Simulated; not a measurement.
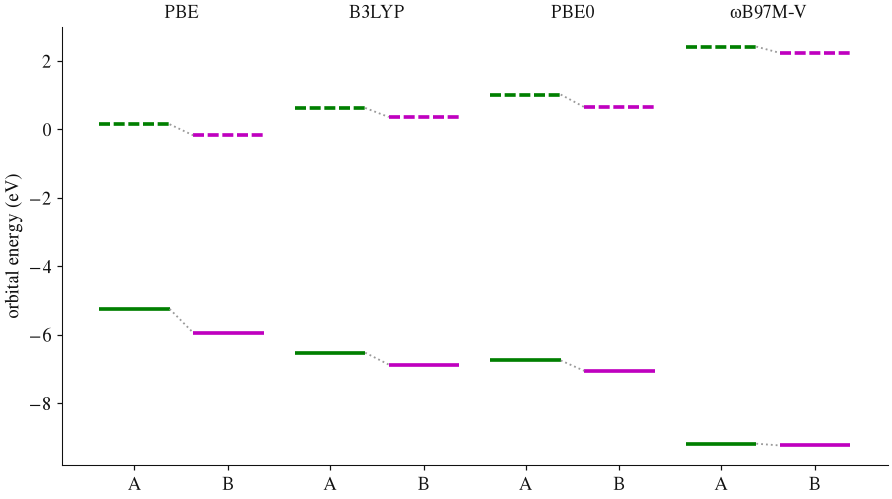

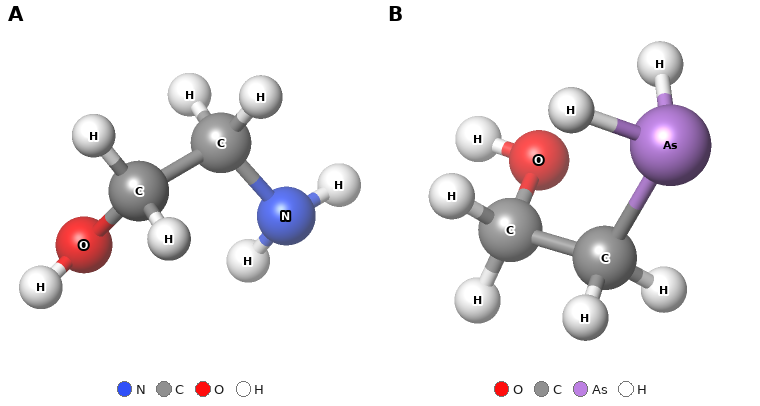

One change: A, C₂H₇NO (SMILES NCCO), becomes B, C₂H₇AsO (SMILES OCC[AsH2]). NH₂ on C is replaced by AsH₂. HOMO (solid) and LUMO (dashed) computed in def2-TZVPP at PBE0-D4/def2-TZVP geometries, both minima by their frequencies, gas phase. Empty levels above zero depend strongly on the basis.

**What does the change do to HOMO and LUMO?**

PBE: the HOMO falls by 0.69 eV, the LUMO falls by 0.32 eV, and the separation goes from 5.39 to 5.76 eV. B3LYP: the HOMO falls by 0.35 eV, the LUMO falls by 0.26 eV, and the separation goes from 7.15 to 7.23 eV. PBE0: the HOMO falls by 0.30 eV, the LUMO falls by 0.37 eV, and the separation goes from 7.77 to 7.70 eV. ωB97M-V: the HOMO falls by 0.05 eV, the LUMO falls by 0.18 eV, and the separation goes from 11.60 to 11.47 eV.

**Do the functionals agree on the effect?**

They agree on the direction for both levels; the HOMO shift lies between −0.69 and −0.05 eV and the LUMO shift between −0.37 and −0.18 eV, while the separations themselves differ by up to 6.2 eV between functionals.

Note: one conformer of each flexible molecule.
